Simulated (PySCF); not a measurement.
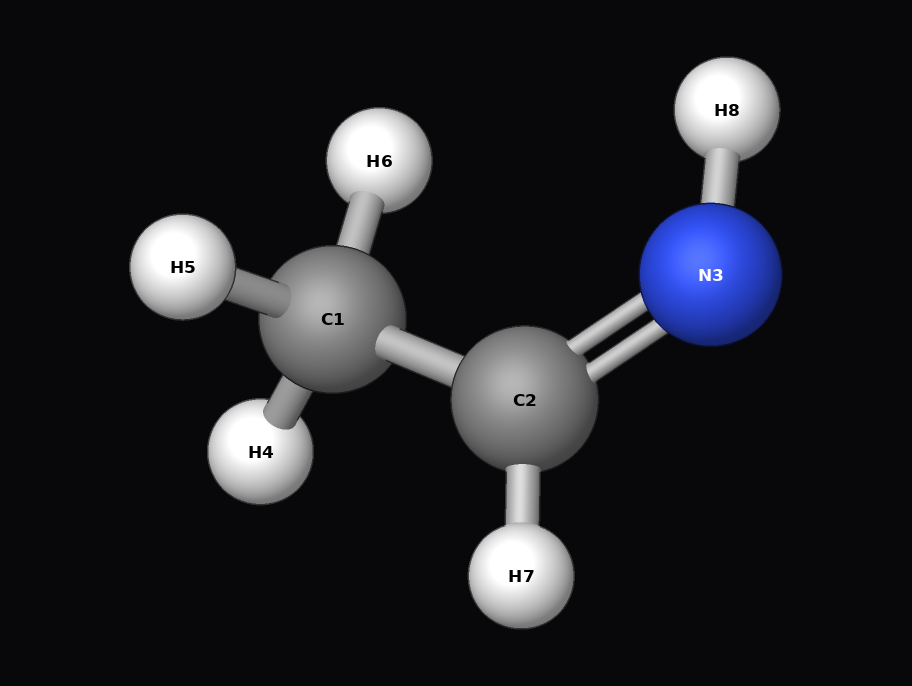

The questions are on isotropic NMR shieldings of the H atoms. Geometry: a frame of a GFN2-xTB molecular-dynamics simulation, not a minimum. Level of theory: GIAO PBE0/pcSseg-1 NMR shielding, non-relativistic, gas phase (PySCF 2.14.0).

List the isotropic NMR shieldings of the H atoms.

| atom | σ (ppm) |
| --- | --- |
| H4 | 29.86 |
| H5 | 28.53 |
| H6 | 29.49 |
| H7 | 23.99 |
| H8 | 19.64 |

Time and hardware: the PBE0/pcSseg-1 NMR shielding run behind this (8 atoms in its input) needed 5.7 s of wall time on one thread of Intel Xeon at 2.5 GHz, with a peak memory of 0.44 GiB. The host was shared with other jobs.
